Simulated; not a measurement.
# Ce3Sb (element-swapped structure): how the settings move a single-point run

How sensitive is a single-point run of Ce3Sb (element-swapped structure) to its settings? A reference run comes first, then four runs with altered input.

Computed with an electronic-structure code (reference: DFT PBE+U, plane waves, PAW, scalar-relativistic, no spin polarisation, unless a step's input says otherwise).

## 1. The starting structure

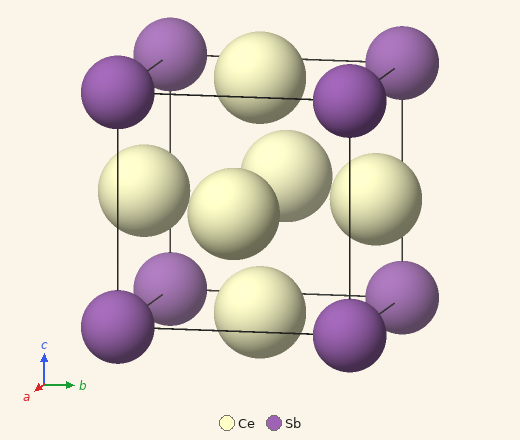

The starting structure, seen slightly off an axis (cerium light yellow, antimony purple). Atoms on the faces are drawn again on the opposite ones.

Structure file:

```cif
data_structure
_symmetry_space_group_name_H-M 'Pm-3m'
_symmetry_Int_Tables_number 221
_cell_length_a 4.9501
_cell_length_b 4.9501
_cell_length_c 4.9501
_cell_angle_alpha 90.000
_cell_angle_beta 90.000
_cell_angle_gamma 90.000
_cell_volume 121.30
loop_
_atom_site_label
_atom_site_type_symbol
_atom_site_symmetry_multiplicity
_atom_site_Wyckoff_symbol
_atom_site_fract_x
_atom_site_fract_y
_atom_site_fract_z
_atom_site_occupancy
Ce1 Ce 3 c 0.00000 0.50000 0.50000 1
Sb1 Sb 1 a 0.00000 0.00000 0.00000 1
```

## 2. Reference

input.yaml reads:

```yaml
crystal:
  lattice:
    - [4.950134, 0.0, 0.0]
    - [0.0, 4.950134, 0.0]
    - [0.0, 0.0, 4.950134]
  atoms:
    - { symbol: Ce, position: [0.0, 0.5, 0.5] }
    - { symbol: Ce, position: [0.5, 0.0, 0.5] }
    - { symbol: Ce, position: [0.5, 0.5, 0.0] }
    - { symbol: Sb, position: [0.0, 0.0, 0.0] }
  symmetry: { tolerance: 0.0003 }
kpoints:
  mp_grid: { grid: [4, 4, 4], shift: [0, 0, 0] }
magnetization:
  spin_polarized: false
scf:
  occupations: { method: gaussian, width: 0.1561 }
hamiltonian:
  pseudopotentials: { kind: paw }
  xc: pbe
  hubbard:
    projectors: all-electron-ortho-atomic
    sites: [{ species: Ce, l: f, u_eff: 5.8 }]
basis:
  ecutwfc: 420
output:
  forces: true
  stress: true
  eigenvalues: true
```

Started as:

```console
$ dft run input.yaml --threads 1 --pin off --max-ram 2560MiB --backend cpu --events-out ev --progress --plain --runs-dir out
```

What it wrote, shortened:

```text
Warning: RAYON_NUM_THREADS=1 ignored (pool sized by the plan → 1); use --threads N
Ce: projections on atomic orbitals take those of the free atom [Kr 4d10] 4f1 5s2 5p6 5d1 6s2, of charge +0.00 (hamiltonian.pseudopotentials.projection_atoms); the dataset's partial waves leave at most 1.4e-5 of an orbital's norm unspanned inside its sphere
Sb: projections on atomic orbitals take those of the free atom [Kr] 4d10 5s2 5p3, of charge +0.00 (hamiltonian.pseudopotentials.projection_atoms); the dataset's partial waves leave at most 3.6e-6 of an orbital's norm unspanned inside its sphere
band count auto-derived: 53, from the close of a first SCF at 31 (N_el = 51.0; filled up to band 26; 31 by the electrons, moments and atoms)
[...]
Pseudopotentials: kind: paw
Pseudopotential: Ce, paw, valence charge 12, recommended cutoff 420 eV (normal), Ce.paw
Pseudopotential: Sb, paw, valence charge 15, recommended cutoff 420 eV (normal), Sb.paw
Functional definition: PBE
[...]
Crystal: 4 atoms, lattice volume = 121.297 Å³
Basis set: ecut = 420 eV, 2373 PW (Γ), exchange–correlation on 72×72×72 points (8 copies of the dense FFT grid, shifted against one another)
Bands: 31, of which v1, the nominal top of the filled ones, is band 26 counted from 1 (25 counted from 0)
Symmetry: 48 space group operations
Space group: Pm-3m (ITA 221), of the structure as read, at distance tolerance 1.5e-3 Å
k-points: 10 of 64
[...]
SCF 1, on 31 bands, converged in 17 iterations: F = -26206.843823 eV; the run's SCF on all bands comes behind
The result of the SCF on 31 bands, without a stress, told ahead of the SCF on all bands, whose result is the run's:
SCF converged after 17 iterations
Free energy (F): -26206.843823 eV
[...]
E sigma→0 (E₀):  -26206.785841 eV
Entropy (-TS):   -0.115964 eV (-28.991 meV/atom)
Fermi energy:    13.372188 eV
[...]
--- Forces (eV/Å), atoms counted from 1 ---
  atom   1  Ce     0.00000000     0.00000000     0.00000000
  atom   2  Ce     0.00000000    -0.00000000    -0.00000000
  atom   3  Ce     0.00000000     0.00000000    -0.00000000
  atom   4  Sb    -0.00000000     0.00000000     0.00000000
[...]
--- Band table (eV; the first three rows and the last of 10) ---
[...]
SCF iter   2: F=-26206.843823 eV  HF=-26206.843823 eV  |F-HF|=4.64e-9  |Δ(HF+E_count)|=   1.41e-7  Δρ=2.55e-6  dr2=7.02e-9  ethr=1.95e-11  ⟨swp⟩=9.0  Hψ=2568  notcnv=0
[...]
SCF converged after 19 iterations (17 of them on 31 bands)
Free energy (F): -26206.843823 eV
[...]
E sigma→0 (E₀):  -26206.785837 eV
Entropy (-TS):   -0.115972 eV (-28.993 meV/atom)
Fermi energy:    13.372161 eV
[...]
--- Forces (eV/Å), atoms counted from 1 ---
  atom   1  Ce     0.00000000     0.00000000    -0.00000000
  atom   2  Ce     0.00000000    -0.00000000     0.00000000
  atom   3  Ce     0.00000000     0.00000000    -0.00000000
  atom   4  Sb    -0.00000000     0.00000000     0.00000000
[...]
--- Stress (GPa, compression-positive) ---
       -2.630861       0.000000       0.000000
        0.000000      -2.630861       0.000000
        0.000000       0.000000      -2.630861
  P = ⅓ Tr σ = -2.6309 GPa (-26.309 kbar)
--- Band table (eV; the first three rows and the last of 10) ---
[...]
Occupation matrices written to <dir>
```

Run time: 30 s. Hardware: 1 thread of Arm Neoverse N1, shared host; peak memory 0.43 GiB.

## 3. Changing settings: mp_grid.grid [2, 2, 2], ecutrho_ratio 9

Edit input.yaml of step 2 so:

```diff
@@ -12,3 +12,3 @@
 kpoints:
-  mp_grid: { grid: [4, 4, 4], shift: [0, 0, 0] }
+  mp_grid: { grid: [2, 2, 2], shift: [0, 0, 0] }
 magnetization:
@@ -25,2 +25,3 @@
   ecutwfc: 420
+  ecutrho_ratio: 9
 output:
@@ -29 +30,5 @@
   eigenvalues: true
+  write_density: true
+  write_potential: true
+  elf: true
+  volumetric_format: npy
```

Started as:

```console
$ dft run input.yaml --threads 1 --pin off --max-ram 2560MiB --backend cpu --events-out ev --progress --plain --runs-dir out
```

What it wrote, shortened:

```text
Warning: RAYON_NUM_THREADS=1 ignored (pool sized by the plan → 1); use --threads N
Ce: projections on atomic orbitals take those of the free atom [Kr 4d10] 4f1 5s2 5p6 5d1 6s2, of charge +0.00 (hamiltonian.pseudopotentials.projection_atoms); the dataset's partial waves leave at most 1.4e-5 of an orbital's norm unspanned inside its sphere
Sb: projections on atomic orbitals take those of the free atom [Kr] 4d10 5s2 5p3, of charge +0.00 (hamiltonian.pseudopotentials.projection_atoms); the dataset's partial waves leave at most 3.6e-6 of an orbital's norm unspanned inside its sphere
band count auto-derived: 53, from the close of a first SCF at 31 (N_el = 51.0; filled up to band 26; 31 by the electrons, moments and atoms)
[...]
[... 2 set-up lines as earlier in the session ...]
[...]
  atom   3  Ce    -0.00000000     0.00000000     0.00000000
  atom   4  Sb    -0.00000000     0.00000000     0.00000000
[...]
--- Band table (eV) ---
[...]
SCF iter   2: F=-26206.543227 eV  HF=-26206.543227 eV  |F-HF|=4.76e-8  |Δ(HF+E_count)|=   1.22e-7  Δρ=7.61e-6  dr2=6.36e-8  ethr=1.65e-10  ⟨swp⟩=14.0  Hψ=1542  notcnv=0
[...]
SCF converged after 26 iterations (24 of them on 31 bands)
Free energy (F): -26206.543227 eV
[...]
E sigma→0 (E₀):  -26206.469622 eV
Entropy (-TS):   -0.147210 eV (-36.802 meV/atom)
Fermi energy:    13.474257 eV
[...]
--- Forces (eV/Å), atoms counted from 1 ---
  atom   1  Ce    -0.00000000     0.00000000     0.00000000
  atom   2  Ce    -0.00000000     0.00000000     0.00000000
  atom   3  Ce    -0.00000000     0.00000000    -0.00000000
  atom   4  Sb    -0.00000000    -0.00000000     0.00000000
[...]
--- Stress (GPa, compression-positive) ---
       -2.002193       0.000000       0.000000
        0.000000      -2.002193       0.000000
        0.000000       0.000000      -2.002193
  P = ⅓ Tr σ = -2.0022 GPa (-20.022 kbar)
--- Band table (eV) ---
[...]
Occupation matrices written to <dir>
```

Wall time 16 s (1 thread of Arm Neoverse N1, shared host); peak memory 0.45 GiB.

Changing the k-point mesh and numerical grids moves the energy by +75.1 meV/atom, and the pressure goes from -2.6 to -2.0 GPa. Of the settings changed, the mesh is the one that moves energies this far. These settings are too coarse to quote as the system's properties.

## 4. Changing settings: dr2_threshold 1.0e-11

Edit input.yaml of step 2 so:

```diff
@@ -17,2 +17,3 @@
   occupations: { method: gaussian, width: 0.1561 }
+  convergence: { dr2_threshold: 1.0e-11 }
 hamiltonian:
```

Started as:

```console
$ dft run input.yaml --threads 1 --pin off --max-ram 2560MiB --backend cpu --events-out ev --progress --plain --runs-dir out
```

What it wrote, shortened:

```text
Warning: RAYON_NUM_THREADS=1 ignored (pool sized by the plan → 1); use --threads N
Ce: projections on atomic orbitals take those of the free atom [Kr 4d10] 4f1 5s2 5p6 5d1 6s2, of charge +0.00 (hamiltonian.pseudopotentials.projection_atoms); the dataset's partial waves leave at most 1.4e-5 of an orbital's norm unspanned inside its sphere
Sb: projections on atomic orbitals take those of the free atom [Kr] 4d10 5s2 5p3, of charge +0.00 (hamiltonian.pseudopotentials.projection_atoms); the dataset's partial waves leave at most 3.6e-6 of an orbital's norm unspanned inside its sphere
band count auto-derived: 53, from the close of a first SCF at 31 (N_el = 51.0; filled up to band 26; 31 by the electrons, moments and atoms)
[...]
[... 2 set-up lines as earlier in the session ...]
[...]
--- Band table (eV; the first three rows and the last of 10) ---
[...]
SCF iter   7: F=-26206.843823 eV  HF=-26206.843823 eV  |F-HF|=7.28e-12  |Δ(HF+E_count)|=  2.55e-11  Δρ=1.17e-7  dr2=7.52e-12  ethr=1.00e-12  ⟨swp⟩=5.0  Hψ=1935  notcnv=0
[...]
SCF converged after 27 iterations (20 of them on 31 bands)
Free energy (F): -26206.843823 eV
[...]
E sigma→0 (E₀):  -26206.785839 eV
Entropy (-TS):   -0.115970 eV (-28.992 meV/atom)
Fermi energy:    13.372173 eV
[...]
--- Forces (eV/Å), atoms counted from 1 ---
  atom   1  Ce     0.00000000     0.00000000     0.00000000
  atom   2  Ce     0.00000000    -0.00000000     0.00000000
  atom   3  Ce     0.00000000    -0.00000000     0.00000000
  atom   4  Sb    -0.00000000    -0.00000000     0.00000000
[...]
--- Stress (GPa, compression-positive) ---
       -2.630619      -0.000000       0.000000
       -0.000000      -2.630619      -0.000000
        0.000000      -0.000000      -2.630619
  P = ⅓ Tr σ = -2.6306 GPa (-26.306 kbar)
--- Band table (eV; the first three rows and the last of 10) ---
[...]
Occupation matrices written to <dir>
```

Run time: 33 s. Hardware: 1 thread of Arm Neoverse N1, shared host; peak memory 0.43 GiB.

The changed convergence setting doesn't alter the result here (within 0.5 meV/atom). Cost: 27 SCF cycles against 19.

## 5. Changed: occupations.method fermi_dirac, occupations.width 0.001

Edit input.yaml of step 2 so:

```diff
@@ -16,3 +16,3 @@
 scf:
-  occupations: { method: gaussian, width: 0.1561 }
+  occupations: { method: fermi_dirac, width: 0.001 }
 hamiltonian:
```

Started as:

```console
$ dft run input.yaml --threads 1 --pin off --max-ram 2560MiB --backend cpu --events-out ev --progress --plain --runs-dir out
```

What it wrote, shortened:

```text
Warning: RAYON_NUM_THREADS=1 ignored (pool sized by the plan → 1); use --threads N
Ce: projections on atomic orbitals take those of the free atom [Kr 4d10] 4f1 5s2 5p6 5d1 6s2, of charge +0.00 (hamiltonian.pseudopotentials.projection_atoms); the dataset's partial waves leave at most 1.4e-5 of an orbital's norm unspanned inside its sphere
Sb: projections on atomic orbitals take those of the free atom [Kr] 4d10 5s2 5p3, of charge +0.00 (hamiltonian.pseudopotentials.projection_atoms); the dataset's partial waves leave at most 3.6e-6 of an orbital's norm unspanned inside its sphere
band count auto-derived: 53, from the close of a first SCF at 31 (N_el = 51.0; filled up to band 26; 31 by the electrons, moments and atoms)
[...]
[... 2 set-up lines as earlier in the session ...]
[...]
--- Band table (eV; the first three rows and the last of 10) ---
[...]
SCF iter   2: F=-26206.780179 eV  HF=-26206.780179 eV  |F-HF|=1.04e-9  |Δ(HF+E_count)|=   8.01e-7  Δρ=1.90e-6  dr2=4.03e-9  ethr=1.94e-11  ⟨swp⟩=6.5  Hψ=1583  notcnv=0
[...]
SCF converged after 23 iterations (21 of them on 31 bands)
Free energy (F): -26206.780179 eV
[...]
E sigma→0 (E₀):  -26206.780073 eV
Entropy (-TS):   -0.000212 eV (-0.053 meV/atom)
Fermi energy:    13.338943 eV
[...]
--- Forces (eV/Å), atoms counted from 1 ---
  atom   1  Ce     0.00000000     0.00000000     0.00000000
  atom   2  Ce    -0.00000000    -0.00000000    -0.00000000
  atom   3  Ce     0.00000000     0.00000000     0.00000000
  atom   4  Sb    -0.00000000    -0.00000000    -0.00000000
[...]
--- Stress (GPa, compression-positive) ---
       -2.845913      -0.000000       0.000000
        0.000000      -2.845913       0.000000
        0.000000       0.000000      -2.845913
  P = ⅓ Tr σ = -2.8459 GPa (-28.459 kbar)
--- Band table (eV; the first three rows and the last of 10) ---
[...]
Occupation matrices written to <dir>
```

It took 31 s on 1 thread of Arm Neoverse N1, shared host; peak memory 0.43 GiB.

Changing the smearing moves the energy by +1.4 meV/atom (σ→0 values). Cost: 23 SCF cycles against 19.

## 6. Variant: eigensolver.kind davidson, ecutrho_ratio 9, basis.precision f64

Edit input.yaml of step 2 so:

```diff
@@ -17,2 +17,3 @@
   occupations: { method: gaussian, width: 0.1561 }
+  eigensolver: { kind: davidson }
 hamiltonian:
@@ -25,2 +26,4 @@
   ecutwfc: 420
+  ecutrho_ratio: 9
+  precision: f64
 output:
```

Started as:

```console
$ dft run input.yaml --threads 1 --pin off --max-ram 2560MiB --backend cpu --events-out ev --progress --plain --runs-dir out
```

What it wrote, shortened:

```text
Warning: RAYON_NUM_THREADS=1 ignored (pool sized by the plan → 1); use --threads N
Ce: projections on atomic orbitals take those of the free atom [Kr 4d10] 4f1 5s2 5p6 5d1 6s2, of charge +0.00 (hamiltonian.pseudopotentials.projection_atoms); the dataset's partial waves leave at most 1.4e-5 of an orbital's norm unspanned inside its sphere
Sb: projections on atomic orbitals take those of the free atom [Kr] 4d10 5s2 5p3, of charge +0.00 (hamiltonian.pseudopotentials.projection_atoms); the dataset's partial waves leave at most 3.6e-6 of an orbital's norm unspanned inside its sphere
band count auto-derived: 53, from the close of a first SCF at 31 (N_el = 51.0; filled up to band 26; 31 by the electrons, moments and atoms)
[...]
[... 2 set-up lines as earlier in the session ...]
[...]
--- Band table (eV; the first three rows and the last of 10) ---
[...]
SCF iter   2: F=-26206.843824 eV  HF=-26206.843824 eV  |F-HF|=1.52e-8  |Δ(HF+E_count)|=   3.01e-7  Δρ=3.90e-6  dr2=2.10e-8  ethr=4.54e-11  ⟨swp⟩=6.8  Hψ=1721  notcnv=0
[...]
SCF converged after 35 iterations (33 of them on 31 bands)
Free energy (F): -26206.843824 eV
[...]
E sigma→0 (E₀):  -26206.785842 eV
Entropy (-TS):   -0.115964 eV (-28.991 meV/atom)
Fermi energy:    13.372202 eV
[...]
--- Forces (eV/Å), atoms counted from 1 ---
  atom   1  Ce     0.00000000     0.00000000     0.00000000
  atom   2  Ce     0.00000000    -0.00000000     0.00000000
  atom   3  Ce     0.00000000     0.00000000    -0.00000000
  atom   4  Sb    -0.00000000     0.00000000     0.00000000
[...]
--- Stress (GPa, compression-positive) ---
       -2.630194       0.000000       0.000000
       -0.000000      -2.630194       0.000000
        0.000000       0.000000      -2.630194
  P = ⅓ Tr σ = -2.6302 GPa (-26.302 kbar)
--- Band table (eV; the first three rows and the last of 10) ---
[...]
Occupation matrices written to <dir>
```

It took 40 s on 1 thread of Arm Neoverse N1, shared host; peak memory 0.5 GiB.

Changing the solver, numerical grids and arithmetic precision hardly moves the energy: 0.0 meV/atom.

## 7. Comparison

| run | ending | energy change | pressure (GPa) | gap (eV) | force (eV/Å) | cycles | time |
| --- | --- | --- | --- | --- | --- | --- | --- |
| reference | converged | 0 | -2.6 | 0.00 | 0.00 | 19 | 30 s |
| 1: mp_grid.grid [2, 2, 2], ecutrho_ratio 9 | converged | +75.1 meV/atom | -2.0 | 0.00 | 0.00 | 26 | 16 s |
| 2: dr2_threshold 1.0e-11 | converged | 0.0 meV/atom | -2.6 | 0.00 | 0.00 | 27 | 33 s |
| 3: occupations.method fermi_dirac, occupations.width 0.001 | converged | +1.4 meV/atom (σ→0) | -2.8 | 0.00 | 0.00 | 23 | 31 s |
| 4: eigensolver.kind davidson, ecutrho_ratio 9, basis.precision f64 | converged | 0.0 meV/atom | -2.6 | 0.00 | 0.00 | 35 | 40 s |

Times don't compare one to one where runs were asked for different outputs or read a saved state (see the inputs); cycles may leave out searches for a lower state.

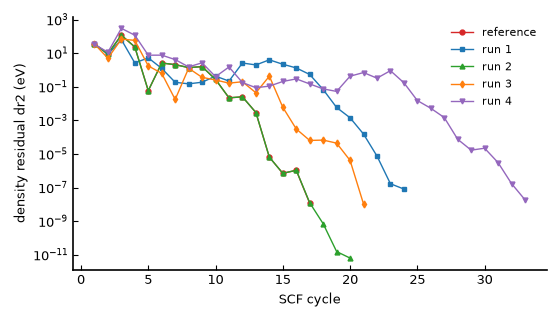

Residual by cycle in the longest SCF loop of each run; runs are numbered as in the table.

The reference leaves spin out although Ce can carry a moment, so its state need not be the lowest.

The reference is no final answer either: its mesh is coarse for a cell with so small a gap or none; the structure is made up and not relaxed.
